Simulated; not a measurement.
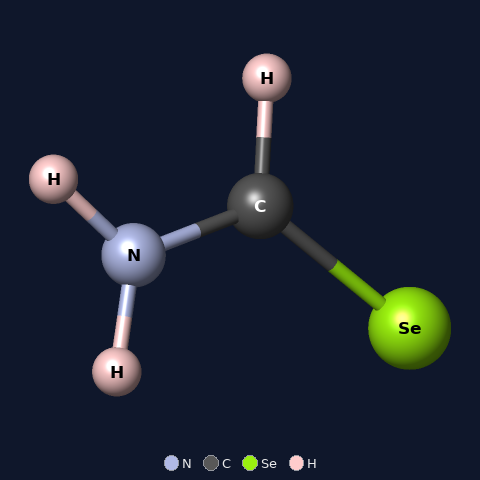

The picture shows the input geometry.

The calculation was set up as follows.

```yaml
crystal:
  periodic: [false, false, false]
  atoms:
    - {symbol: N, position_ang: [-0.202264, -0.416433, 0.582412]}
    - {symbol: C, position_ang: [0.024708, 0.355014, -0.474915]}
    - {symbol: Se, position_ang: [1.616590, 0.714583, -1.184375]}
    - {symbol: H, position_ang: [-1.132106, -0.576897, 0.930863]}
    - {symbol: H, position_ang: [0.575718, -0.854360, 1.050313]}
    - {symbol: H, position_ang: [-0.882656, 0.778094, -0.904299]}
basis:
  gaussian: {orbitals: def2-SVP}
hamiltonian: {xc: {name: revPBE}}
md: {timestep: 0.5 fs, n_steps: 20, ensemble: nvt_nose_hoover, temperature: 500, initial_velocities: maxwell_boltzmann, seed: 826}
```

It was started with:

```sh
dft run in.yaml --threads 2 --pin off --events-out ev --progress --plain --max-ram 4352MiB
```

What the program printed (its end):

```
mean field -67909.26745302 eV, -2495.6195483438 hartree, gradient 2.2e-5 eV, S^2 0.000000; 1 other end points of the search recorded, 0 dependent functions left out
the calculation of the forces begins
reference -67909.26748585 eV, -2495.6195495501 hartree; 25, 25 occupied and 50, 50 virtual orbitals, 850 factors
md step    20: t =    10.00 fs  T =   295.0 K  F+E_penalty+E_count = -67909.26745302 eV  E_kin = 0.152505 eV  conserved = -67909.11537071 eV  (27 SCF iters)
Total energy: -67909.26748585 eV, -2495.6195495501 hartree
Atom 0 at    -0.207895    -0.438816     0.599490 Å, force     1.398966     1.485553    -1.291741 eV/Å
Atom 1 at     0.007313     0.398140    -0.476921 Å, force    -0.093257    -0.976093     0.427484 eV/Å
Atom 2 at     1.618528     0.712182    -1.185761 Å, force     0.521213     0.262291    -0.019720 eV/Å
Atom 3 at    -1.092131    -0.771304     0.900502 Å, force    -1.373488    -0.257924     0.390523 eV/Å
Atom 4 at     0.634370    -0.734594     1.101022 Å, force    -0.081485    -0.201108    -0.049618 eV/Å
Atom 5 at    -0.847581     0.838022    -1.029488 Å, force    -0.371949    -0.312719     0.543071 eV/Å
Dipole moment:    -0.607971    -0.343992     0.497659 e Å
```

The calculation finished and met its thresholds.

Time and hardware: the calculation behind this (6 atoms in its input) took 20 s of wall time on 2 threads of Arm Neoverse V1. The host was shared, so the time is rough. The program was a development build.
